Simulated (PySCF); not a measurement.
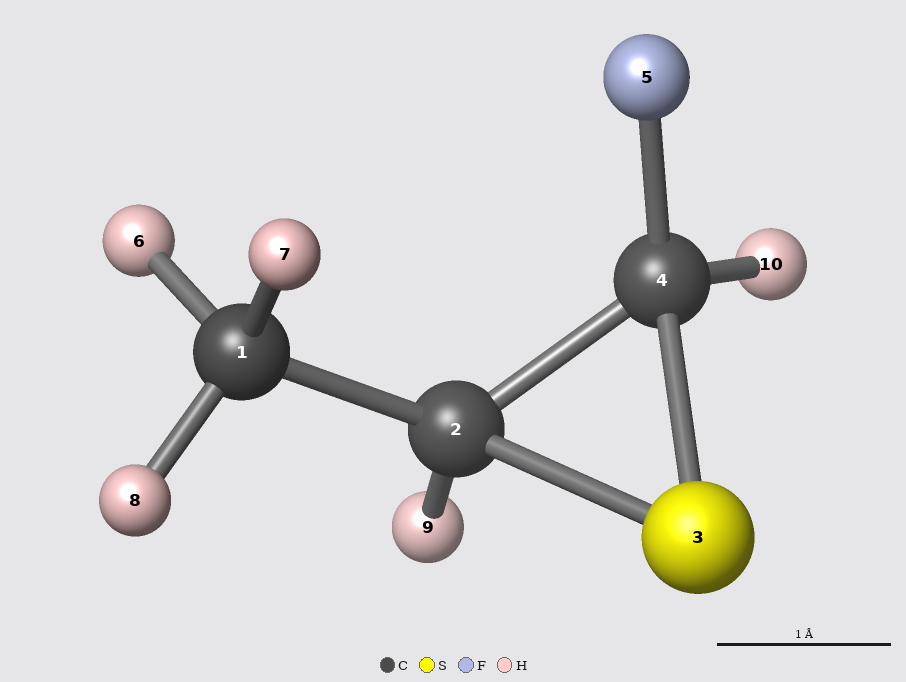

The computed structure is the end point of a PBE0-D3(BJ)/def2-SVP optimisation. No frequency run is at hand to confirm it as a minimum.

Estimate the angles C1–C2–S3, C1–C2–C4, C1–C2–H9, C2–C1–H7, C2–C4–S3, C2–C4–F5, C2–C4–H10, S3–C2–C4, S3–C4–F5, S3–C4–H10, C4–C2–H9, F5–C4–H10.

```json
{"angle": "C1–C2–S3", "degrees": "118.9"}
{"angle": "C1–C2–C4", "degrees": "119.5"}
{"angle": "C1–C2–H9", "degrees": "115.3"}
{"angle": "C2–C1–H7", "degrees": "110.8"}
{"angle": "C2–C4–S3", "degrees": "67.3"}
{"angle": "C2–C4–F5", "degrees": "117.5"}
{"angle": "C2–C4–H10", "degrees": "120.5"}
{"angle": "S3–C2–C4", "degrees": "64.8"}
{"angle": "S3–C4–F5", "degrees": "118.2"}
{"angle": "S3–C4–H10", "degrees": "116.4"}
{"angle": "C4–C2–H9", "degrees": "115.8"}
{"angle": "F5–C4–H10", "degrees": "110.9"}
```

The PBE0-D3(BJ)/def2-SVP geometry optimisation behind this (10 atoms in its input) took 13 s of wall time on one thread (processor not recorded).
